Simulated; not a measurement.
# H2NSi2 (doublet): what the fields show

Input

```
crystal:
  periodic: [false, false, false]
  atoms:
    - {symbol: "N", position_ang: [-1.038939, 0.307180, 0.367062]}
    - {symbol: Si, position_ang: [-2.401691, 0.826168, -0.270828]}
    - {symbol: Si, position_ang: [0.477309, -0.104548, 1.029169]}
    - {symbol: H, position_ang: [1.197719, -1.141666, 0.227287]}
    - {symbol: H, position_ang: [0.393432, -0.496684, 2.470279]}
basis:
  gaussian: {orbitals: def2-TZVPD}
magnetization: {spin_polarized: true, initial_magnetization: 1}
hamiltonian: {xc: {name: PBE0}}
output: {forces: true, orbitals: {seedname: orbitals}}
```

Run with:

```sh
dft run input.yaml --threads 1 --pin off --max-ram 2610MiB --events-out events.jsonl --progress --plain --runs-dir runs
```

Geometry: r2SCAN-D4/def2-SVP.

Level of theory: isolated molecule in a Gaussian basis; Kohn-Sham density functional theory, functional PBE0.

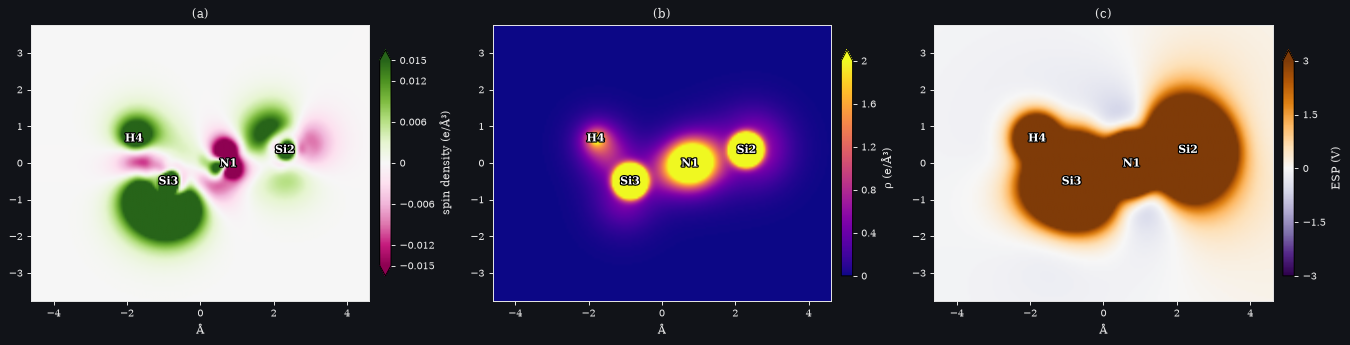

Figure 1. (a) spin density; (b) total electron density; (c) molecular electrostatic potential on the plane of atoms N1, Si3 and H4.

### Read the bonding off the picture.

The plane passes through N, Si and H nuclei. Si–N (1.59 Å): ρ is about 1.3 e/Å³ halfway. Si–H (1.50 Å): the density is about 0.79 e/Å³ at the midpoint. Si–N (1.70 Å): ρ is about 1.1 e/Å³ halfway. The unpaired spin (1 electron) lies mostly on Si3 (about 0.7) and Si2 (about 0.2), in electrons by Hirshfeld's partition. In this plane, outside the dense part of the molecule, the potential is most negative (−0.6 V) near N1.

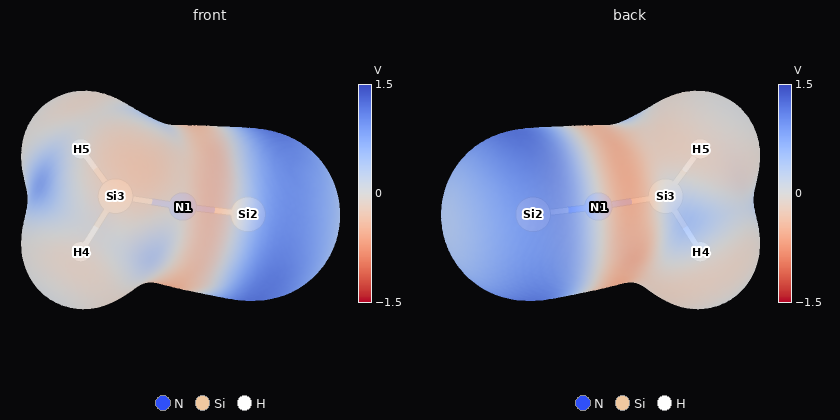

Figure 2. The electrostatic potential painted on the density surface at 0.002 e/bohr³, seen from the front and from behind; red is negative and blue positive.

### Which sites attract a positive test charge, and which a negative one?

A positive charge is drawn to the negative regions and a negative charge to the positive ones. The most negative region (about −0.5 V) lies over N1, the most positive (about +1.2 V) over Si2.

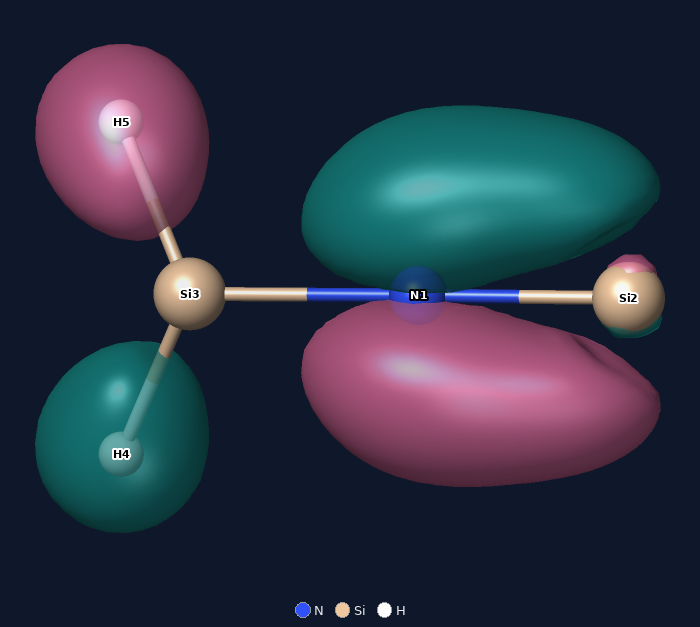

Figure 3. The HOMO−1 (α) at ±0.15 Å⁻³ᐟ² (teal and pink are the two phases), seen at a tilt.

### Describe this orbital and give its energy.

It lies mainly on N1 (about 45 %), Si2 (about 25 %), Si3 (about 15 %), H4 (about 10 %) and H5 (about 10 %). Its energy is −8.13 eV.

Timing: the run behind this (5 atoms in its input) needed 12 s of wall time on one thread of Intel Xeon at 2.5 GHz (Skylake/Cascade Lake). The host was shared with other jobs. The program was a development build.
